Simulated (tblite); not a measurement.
# C3H12N2Si2: the cost of one run

The runs use tblite 0.8.0 and PySCF 2.14.0, with density-fitted response routines of our own; the level of theory stands in each step. All values are computed, except where a source is named. Atoms count from 0, in the outputs and in this text.

## Step 1: Starting geometry

19 atoms, charge 0, multiplicity 1; geometry from: force field or distance geometry start.

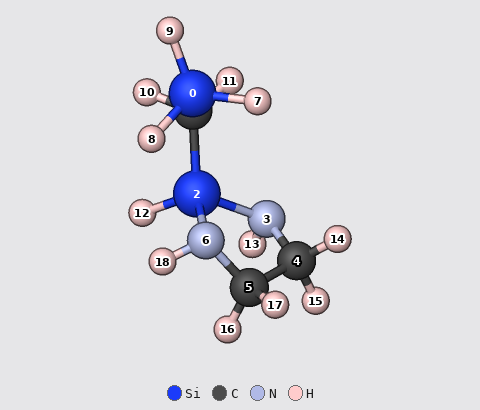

As it starts; silicon blue, carbon dark grey, nitrogen light blue, hydrogen pink, atoms numbered.

## Step 2: Optimising the geometry with GFN2-xTB

Job settings and geometry (Å):

```
{"job": {"kind": "relax", "xc": "GFN2-xTB", "basis": "xTB"}, "charge": 0, "multiplicity": 1}
Si     2.716200     0.371100    -0.130900
C      1.620400    -1.142100    -0.314700
Si    -0.118900    -0.754900    -0.702300
N     -1.299600    -1.171300     0.551700
C     -1.840800     0.077600     0.994100
C     -1.685800     1.107100    -0.068900
N     -0.395300     1.029200    -0.687600
H      2.424300     0.945900     1.189700
H      2.383400     1.337900    -1.179000
H      4.128000     0.044100    -0.239200
H      2.038900    -1.703900    -1.185300
H      1.768700    -1.794200     0.575500
H     -0.516800    -1.364800    -1.968900
H     -2.052000    -1.728800     0.078100
H     -1.454400     0.366900     1.980800
H     -2.942200    -0.083500     1.139300
H     -2.534000     1.060700    -0.765100
H     -1.762100     2.105800     0.419400
H     -0.487700     1.306400    -1.679000
```

On the command line:

```sh
OMP_NUM_THREADS=1 python probes_run.py task.json out
```

One launch serves the whole session: the jobs run in the order shown.

**Question.** How long does this first job take on 1 thread of Arm Neoverse N1, shared host, and how much memory does it need?

About 2.7 s, with a peak of 0.18 GiB.
